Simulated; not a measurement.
# KBr (model cell, started as zinc blende): heat capacity C_V against temperature, fitted and tested on a withheld row

System: KBr (model cell, started as zinc blende), 1 K and 1 Br in the cell, space group F-43m. Cell as run: a = 5.169, b = 5.169, c = 5.169 Å, angles 60.0, 60.0, 60.0°, 2 atoms. From the study “KBr (model cell, started as zinc blende): phonons and vibrational spectra”.

Method: DFT PBEsol, scalar-relativistic, plane waves, PAW. Settings shared by all rows: cutoff 420 eV, 8×8×8 k-mesh, 4×4×4 q-mesh, fixed occupations. The program's warnings: phonon interpolation lacks quadrupole term. Without the field, the optical modes at Γ form one degenerate level at 119 cm⁻¹. With the macroscopic field of the longitudinal modes the top of the zone-centre spectrum lies at 155 cm⁻¹, against 119 cm⁻¹ without it. The starting cell was built on a prototype and not taken from a measurement, so the phase need not exist. These are harmonic frequencies at zero temperature: anharmonic shifts, linewidths and thermal expansion are left out.

Harmonic thermodynamic functions per atom, from the density of states. Interpolated from a 4×4×4 q mesh.

The table, with one value held back:

```tsv
temperature (K)	heat capacity C_V (J/mol-atom/K)
0	0.00
50	15.56
100	21.63
200	24.02
300	24.52
400	24.70
500	24.79
600	24.84
700	24.86
800	24.88
900	24.89
1000	?
```

**Question.** What heat capacity C_V should the row at temperature = 1000 K hold? Fit a suitable law to the other rows.

**Law.** At high temperature the harmonic heat capacity approaches 3R as C_V = 3R (1 − Θ²/20T² + b/T⁴), a parabola in 1/T², with Θ the second-moment Debye temperature. Only rows above 0.85 × 3R are used. In symbols, C_V = c0 + c1 w + c2 w², w = 10⁴/T², with heat capacity C_V in J/mol-atom/K.

**Fit.** Least squares on 9 rows gives c0 = 24.9392, c1 = -3.8063 and c2 = 0.49712.

```tsv
temperature (K)	w	computed	fit	computed − fit
100	1	21.63	21.630	0.000
200	0.25	24.02	24.019	0.001
300	0.11111	24.52	24.522	-0.002
400	0.0625	24.70	24.703	-0.003
500	0.04	24.79	24.788	0.002
600	0.027778	24.84	24.834	0.006
700	0.020408	24.86	24.862	-0.002
800	0.015625	24.88	24.880	0.000
900	0.012346	24.89	24.892	-0.002
```

The intercept, 24.94, stands against 3R = 24.94 J/(mol K). From the linear term, Θ = √(−20 × 10⁴ c1 / c0) = 175 K.

**Prediction.** At temperature = 1000 K, w = 0.01, so the law predicts 24.901 J/mol-atom/K. The computed value is 24.90 J/mol-atom/K, within one unit of its last digit of the prediction. The row lies beyond the fitted rows, so this is an extrapolation. The miss is of the size of the rounding of the printed values.

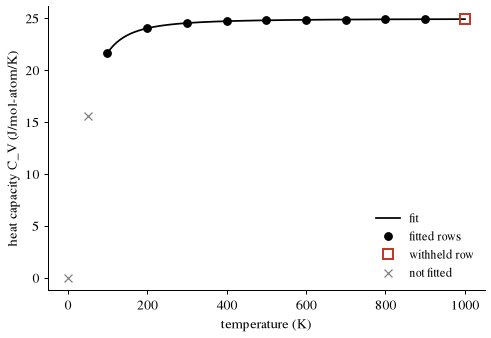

The rows, the fitted law and the withheld row.

Measured cost: 1.9 min on 4 threads of Intel Xeon Platinum 8259CL at 2.50GHz (Skylake/Cascade Lake), shared host (DFPT phonons, PBEsol, KBr, 2 atoms, k-mesh 8×8×8, cutoff 420 eV, q-mesh 4×4×4).

[Logs are printed without paths, hosts, clocks, repeated set-up lines and the standing remarks that a program may print on its own settings, such as how far it seeks lower states.]

[Hosts, paths, dates, database ids (printed as entryN), source tags and the programs' standing remarks are cut or masked in the printed files.]
